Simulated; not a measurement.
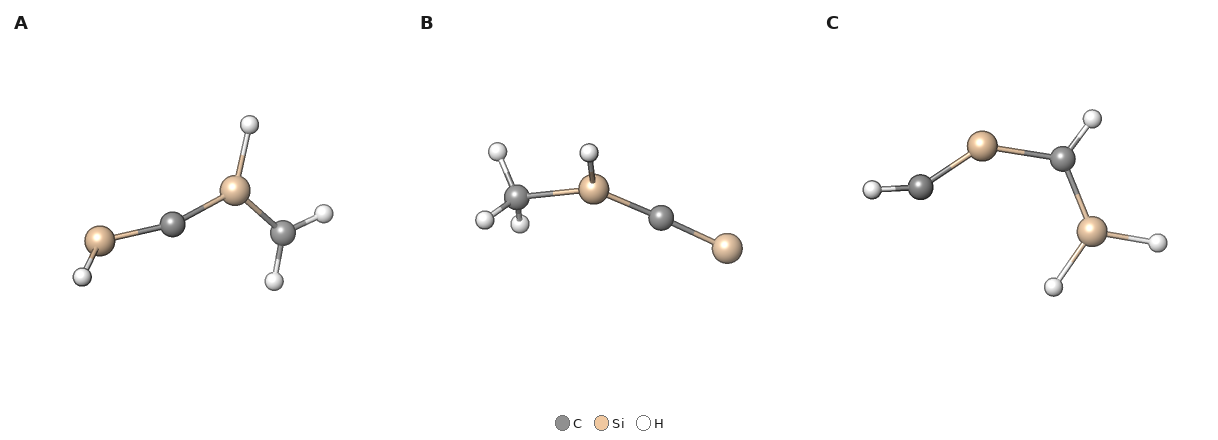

3 stationary structures of one formula. Geometries: PBE0-D4/def2-TZVP. Electronic energies: RHF-CCSD(T) (frozen core)/def2-TZVPP, without zero-point energy. No frequency run is at hand to confirm each as a minimum. Each is one conformer, not always the lowest.

Question: Which is lowest in energy, and by how much?

Answer: B is lowest; A lies 44.8 kcal/mol above it (C1), C lies 50.3 kcal/mol above it (Cs).

Cost: 3 timed runs behind this (CCSD(T)/def2-TZVPP; inputs of 8 atoms) took 59 s to 4.4 min of wall time each, on 2 threads of AMD EPYC 7571 or Arm Neoverse V2. The hosts were shared, so the times are rough. The program was a development build.
